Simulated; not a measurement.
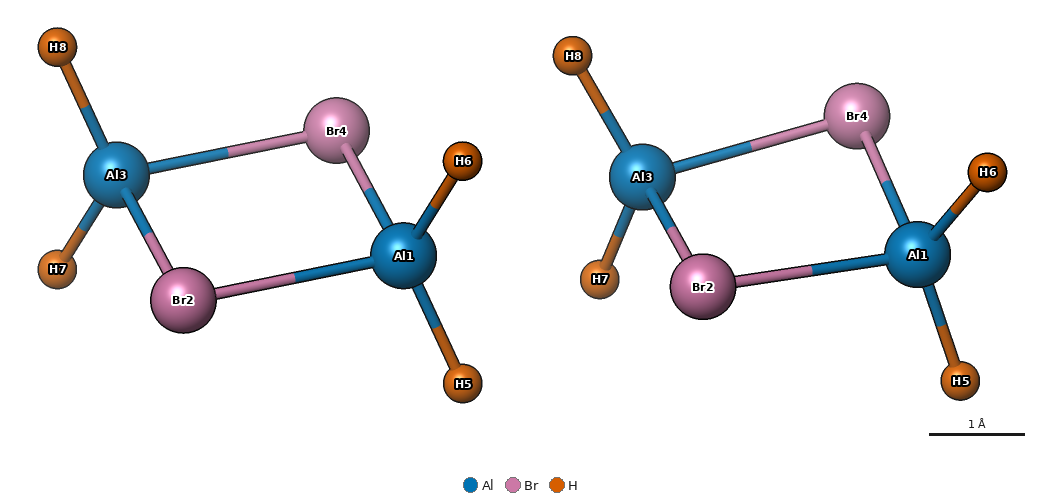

Two geometries of Al₂H₄Br₂, drawn at one scale. One is the start of a relaxation, the other its converged end. A ball-and-stick model, seen from a free direction.

Method: RKS PBE0-D4/def2-TZVP. (force threshold 0.005 eV/Å; at most 150 steps)

> Which geometry has the lower energy?

The left one is the relaxed one. The start comes from GFN2-xTB. The energy falls by 7.43 kJ/mol in 15 accepted moves (17 points after the start). Largest force component: 0.52 eV/Å at the start, 0.0027 eV/Å at the end. The line search rejected the trial steps at points 10, 12 of the run, counted from 0. The forces were under the threshold at step 3 (counted from 0), but the run went on from there. The largest moves after the best rigid fit, 0.27 Å, are those of H5 and H7. Largest moves by element: H 0.27 Å, Br 0.18 Å, Al 0.07 Å. Near-neighbour distances that change, for instance: Al1–H6 1.532 → 1.574 Å, Al1–H5 1.536 → 1.574 Å, Al1–Br2 2.430 → 2.464 Å. Bond angles that change, for instance: Al1–Br4–Al3 83.8° → 86.7°, Br2–Al1–Br4 95.6° → 93.3°. Cost: 70 s on 4 threads of Arm Neoverse V2, with other jobs on the host.
